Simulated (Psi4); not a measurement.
# C2H6 (ethane) at CAM-B3LYP/def2-SVPD

Aim: the vertical ionisation energy of C2H6 (ethane) at CAM-B3LYP/def2-SVPD, from 2 runs. 

The results are computed with Psi4 1.11.

2 further runs of the same task are left out: 2 set aside as unsound or not needed. Runs told in other sessions of the task aren't counted.

### Step 1. The molecule

The species is C2H6 (8 atoms), meant as a singlet with charge 0. SMILES: `CC`. The coordinates come from a PBE0-D4/def2-TZVP relaxation.

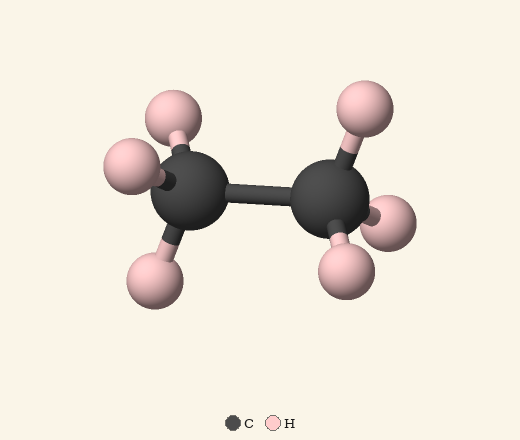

The structure, seen from a chosen angle (carbon dark grey, hydrogen pink).

### Step 2. Energy and gradient at CAM-B3LYP/def2-SVPD

Contents of c2h6.xyz:

```xyz
8
C2H6
C     -0.326800     0.132200    -0.672500
C      0.326800    -0.132200     0.672500
H      0.070500    -0.529600    -1.445900
H     -1.407100    -0.025700    -0.629000
H     -0.158600     1.160200    -1.002400
H     -0.070400     0.529600     1.445900
H      1.407100     0.025600     0.628900
H      0.158500    -1.160100     1.002500
```

Contents of c2h6.py:

```python
import psi4

psi4.set_memory(1600000000)
psi4.set_num_threads(1)
psi4.set_output_file('psi4.out', False)

with open('c2h6.xyz') as f:
    atoms = ''.join(f.readlines()[2:])
m = psi4.geometry('0 1\n' + atoms + 'symmetry c1')

options = {'basis': 'def2-SVPD', 'reference': 'rks', 'puream': True, 'e_convergence': 1e-09, 'd_convergence': 1e-08, 'scf_type': 'pk', 'dft_radial_points': 99, 'dft_spherical_points': 590}
psi4.set_options(options)

e, wfn = psi4.gradient("cam-b3lyp", return_wfn=True)
print('gradient / Eh bohr^-1')
print(e.np.round(6))
print(f'energy = {wfn.energy():.10f} Eh')
```

Started as:

```bash
$ python c2h6.py
```

psi4.out:

```text
[...]
  Running in c1 symmetry.
[...]
  Nuclear repulsion =   42.328529513041303
[...]
  Multiplicity = 1
[...]
  Nalpha       = 9
  Nbeta        = 9
[...]
    Number of basis functions: 88
[...]
   @RKS iter   1:   -79.52304751681058   -3.25021e-01   6.85792e-03 DIIS/ADIIS
[...]
   @RKS iter   9:   -79.71741202733959   -2.44427e-12   4.29641e-09 DIIS
[...]
    Orbital Energies [Eh]
    ---------------------
    Doubly Occupied:
       1A    -10.247512     2A    -10.247417     3A     -0.830160
       4A     -0.686492     5A     -0.505057     6A     -0.505043
       7A     -0.436994     8A     -0.406178     9A     -0.406157
[...]
  @RKS Final Energy:   -79.71741202733959
   => Energetics <=
    Nuclear Repulsion Energy =             42.3285295130413033
    One-Electron Energy =                -189.2871930664931597
    Two-Electron Energy =                  76.4924091367200276
    DFT Exchange-Correlation Energy =      -9.2511576106077591
    Empirical Dispersion Energy =           0.0000000000000000
    VV10 Nonlocal Energy =                  0.0000000000000000
    Total Energy =                        -79.7174120273395914
[...]
 Multipole Moments:
 ------------------------------------------------------------------------------------
     Multipole            Electronic (a.u.)      Nuclear  (a.u.)        Total (a.u.)
 ------------------------------------------------------------------------------------
 L = 1.  Multiply by 2.5417464519 to convert [e a0] to [Debye]
 Dipole X            :         -0.0000064            0.0000000           -0.0000064
 Dipole Y            :         -0.0000102           -0.0000000           -0.0000102
 Dipole Z            :          0.0000214            0.0000000            0.0000214
 Magnitude           :                                                    0.0000246
[...]
  -Total Gradient:
     Atom            X                  Y                   Z
    ------   -----------------  -----------------  -----------------
       1       -0.000616437301     0.000244245447    -0.001175924108
       2        0.000615679464    -0.000255320872     0.001194224484
       3       -0.001495679779     0.002454102467     0.002792988183
       4        0.003983536622     0.000600170815    -0.000236300133
       5       -0.000652602430    -0.003799356459     0.001161525658
       6        0.001502394244    -0.002478208699    -0.002804823224
       7       -0.003989987355    -0.000600352777     0.000230753603
       8        0.000653096630     0.003834720207    -0.001162444231
[...]
```

On the terminal:

```text
gradient / Eh bohr^-1
[[-0.000616  0.000244 -0.001176]
 [ 0.000616 -0.000255  0.001194]
 [-0.001496  0.002454  0.002793]
 [ 0.003984  0.0006   -0.000236]
 [-0.000653 -0.003799  0.001162]
 [ 0.001502 -0.002478 -0.002805]
 [-0.00399  -0.0006    0.000231]
 [ 0.000653  0.003835 -0.001162]]
energy = -79.7174120273 Eh
```

Wall time 23 s (1 thread of AMD EPYC 7B13 (Zen 3), shared host); peak memory 0.97 GiB.

### Step 3. The doublet cation, same level

Contents of run.py:

```python
import psi4

psi4.set_memory(1600000000)
psi4.set_num_threads(1)
psi4.core.set_output_file('psi4.out', False)

molecule = psi4.geometry("""
1 2
C
C 1 1.518593
H 1 1.092691 2 111.40401
H 1 1.092645 3 107.4662 2 -122.30675
H 1 1.092662 4 107.46822 3 115.39684
H 2 1.092655 1 111.40719 4 -60.00312
H 2 1.092634 6 107.46876 1 122.30571
H 2 1.092613 7 107.47054 6 -115.39118
symmetry c1
no_reorient
no_com
""")

psi4.set_options({
    'basis': 'def2-SVPD',
    'reference': 'uks',
    'puream': True,
    'e_convergence': 1e-09,
    'd_convergence': 1e-08,
    'scf_type': 'pk',
    'dft_radial_points': 99,
    'dft_spherical_points': 590,
    'maxiter': 100,
})

result = psi4.gradient('cam-b3lyp', molecule=molecule)
print('gradient / Eh bohr^-1')
print(result.np.round(6))
```

Started as:

```bash
$ python run.py
```

psi4.out:

```text
[...]
  Running in c1 symmetry.
[...]
  Nuclear repulsion =   42.328531677924381
[...]
  Multiplicity = 2
[...]
  Nalpha       = 9
  Nbeta        = 8
[...]
    Number of basis functions: 88
[...]
   @UKS iter   1:   -79.18366326650623    1.43641e-02   4.36318e-03 DIIS/ADIIS
[...]
   @UKS iter  27:   -79.26238676420613   -7.95950e-11   4.80518e-09 DIIS
[...]
   @S^2 Observed:                7.547062443E-01
[...]
  @UKS Final Energy:   -79.26238676420613
   => Energetics <=
    Nuclear Repulsion Energy =             42.3285316779243814
    One-Electron Energy =                -183.9405678212278303
    Two-Electron Energy =                  71.3791233370997702
    DFT Exchange-Correlation Energy =      -9.0294739580024501
    Empirical Dispersion Energy =           0.0000000000000000
    VV10 Nonlocal Energy =                  0.0000000000000000
    Total Energy =                        -79.2623867642061271
  UHF NO Occupations:
  HONO-2 :    7  A 1.9996211
  HONO-1 :    8  A 1.9985060
[...]
 Multipole Moments:
 ------------------------------------------------------------------------------------
     Multipole            Electronic (a.u.)      Nuclear  (a.u.)        Total (a.u.)
 ------------------------------------------------------------------------------------
 L = 1.  Multiply by 2.5417464519 to convert [e a0] to [Debye]
 Dipole X            :         -0.0000170            0.0000000           -0.0000169
 Dipole Y            :          0.0000124           -0.0000004            0.0000120
 Dipole Z            :         -0.0000012           -0.0000002           -0.0000014
 Magnitude           :                                                    0.0000207
[...]
  -Total Gradient:
     Atom            X                  Y                   Z
    ------   -----------------  -----------------  -----------------
       1       -0.000339096076     0.056397299051    -0.080561858116
       2        0.000339242352    -0.056395345910     0.080584994035
       3        0.000112082170    -0.031317284836     0.026930765404
       4       -0.023322031675    -0.012524411388     0.004782291246
       5        0.023496809731    -0.012554587204     0.004864406197
       6       -0.000100646505     0.031338269287    -0.026938511913
       7        0.023331472321     0.012520487967    -0.004789846460
       8       -0.023517832405     0.012535572917    -0.004872240225
[...]
```

The script printed:

```text
gradient / Eh bohr^-1
[[-0.000339  0.056397 -0.080562]
 [ 0.000339 -0.056395  0.080585]
 [ 0.000112 -0.031317  0.026931]
 [-0.023322 -0.012524  0.004782]
 [ 0.023497 -0.012555  0.004864]
 [-0.000101  0.031338 -0.026939]
 [ 0.023331  0.01252  -0.00479 ]
 [-0.023518  0.012536 -0.004872]]
```

It took 76 s on 1 thread of AMD EPYC 7B13 (Zen 3), shared host; peak memory 0.98 GiB.

### Step 4. What came out

At CAM-B3LYP/def2-SVPD:

| quantity | value |
| --- | --- |
| singlet C2H6: total energy | -79.71741 Eh |
| singlet C2H6: dipole moment | 0.00 D |
| singlet C2H6: HOMO energy | -11.05 eV |
| singlet C2H6: LUMO energy | 1.51 eV |
| singlet C2H6: HOMO–LUMO gap | 12.56 eV |
| singlet C2H6: largest force on an atom | 0.209 eV/Å |
| doublet cation: total energy | -79.26239 Eh |
| doublet cation: HOMO energy (highest over α and β) | -18.48 eV |
| doublet cation: LUMO energy (lowest over α and β) | -13.72 eV |
| doublet cation: ⟨S²⟩ | 0.755 |
| doublet cation: largest force on an atom | 5.058 eV/Å |
| vertical ionisation energy (to the doublet cation) | 12.382 eV |

What this shows: The vertical ionisation energy comes to 12.38 eV (286 kcal/mol). −ε(HOMO) before ionisation, 11.05 eV, is 1.33 eV below this ionisation energy.
